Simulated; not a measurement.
Run report: C₃H₈OSi, molecular dynamics

The run: molecular dynamics of C₃H₈OSi. Method and program: RKS r2SCAN, rpa/6-31G*.

The geometry comes from this level: PBE0-D4/def2-TZVP.

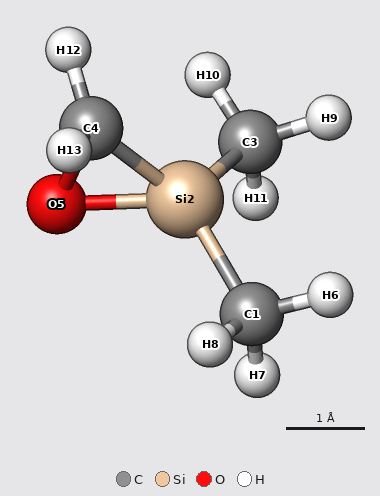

The starting structure (ball-and-stick view, seen at a tilt; atoms are numbered from 1 in the order of the input).

## Input
```yaml
crystal:
  periodic: [false, false, false]
  atoms:
    - {symbol: C, position_ang: [-1.711099, -0.241145, -0.449204]}
    - {symbol: Si, position_ang: [0.076734, 0.100821, -0.092029]}
    - {symbol: C, position_ang: [1.022195, -1.387532, 0.483962]}
    - {symbol: C, position_ang: [0.687222, 1.778081, 0.180692]}
    - {symbol: O, position_ang: [0.863617, 1.125498, -1.137962]}
    - {symbol: H, position_ang: [-2.223868, -0.618398, 0.439473]}
    - {symbol: H, position_ang: [-1.809478, -0.996088, -1.234315]}
    - {symbol: H, position_ang: [-2.214759, 0.667841, -0.781856]}
    - {symbol: H, position_ang: [0.588875, -1.797702, 1.399927]}
    - {symbol: H, position_ang: [2.063704, -1.126645, 0.678345]}
    - {symbol: H, position_ang: [1.000471, -2.174971, -0.274643]}
    - {symbol: H, position_ang: [1.636445, 1.982783, 0.673554]}
    - {symbol: H, position_ang: [0.040240, 2.652459, 0.128653]}
basis:
  gaussian: {orbitals: "6-31G*"}
hamiltonian: {xc: {name: r2SCAN}}
correlation: {method: rpa}
md: {timestep: 1 fs, n_steps: 30, ensemble: nvt_langevin, temperature: 300, initial_velocities: maxwell_boltzmann, friction: 0.01, seed: 384}
```

Machine: 4 threads of Arm Neoverse N1, 23 GiB of memory available, shared host.

Command:
```bash
dft run in.yaml --threads 4 --pin off --events-out ev --progress --plain --max-ram 10444MiB
```

## Output
```
Error: forces are implemented only for Hartree–Fock and Kohn–Sham states of molecules, for MP2, coupled cluster and FCI on these and for active spaces without a correction or with SC-NEVPT2: ask for no forces
```

## What the run reported

```json
{"quantity": "outcome", "value": "refused by the program"}
```

## Diagnosis

The program refused the input: “forces are implemented only for Hartree–Fock and Kohn–Sham states of molecules, for MP2, coupled cluster and FCI on these and for active spaces without a correction or with SC-NEVPT2: ask for no forces”

The run behind this (13 atoms in its input) lasted 0.05 s of wall time on 4 threads of Arm Neoverse N1. The machine was shared, so the time is rough. The program was a development build.
